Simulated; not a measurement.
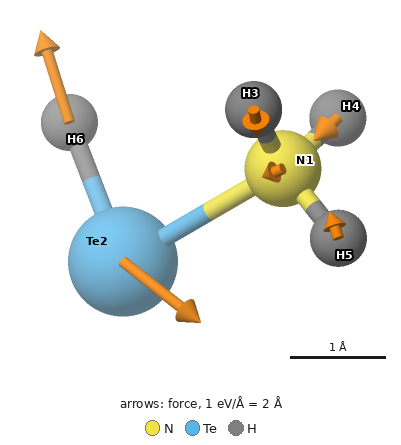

Starting geometry of NH$_{4}$Te (charge +1) with the computed forces as orange arrows. The picture is a ball-and-stick view, seen at a tilt.

Level of theory: RKS PBE0-D4/def2-TZVP. (force threshold 0.005 eV/Å; at most 200 steps)

What follows when this structure is relaxed?

Answer. It isn't relaxed: the largest force vector, on Te2, is 0.59 eV/Å. The final displacements follow the starting forces only in part (cosine between the two patterns 0.57). The energy falls by 0.34 kcal/mol in 4 accepted moves (6 points after the start). The largest force component goes from 0.54 to 0.00011 eV/Å. The line search rejected the trial steps at points 3, 5 of the run, counted from 0. The largest move after the best rigid fit is that of H6, 0.035 Å. Largest moves by element: H 0.035 Å, Te 0.022 Å, N 0.014 Å. Some distances before and after: Te2–H6 1.630 → 1.658 Å, N1–Te2 2.188 → 2.160 Å, N1–H3 1.024 → 1.020 Å. Cost: 4.4 s on 2 threads of AMD EPYC 9R45 96-Core, with other jobs on the host.
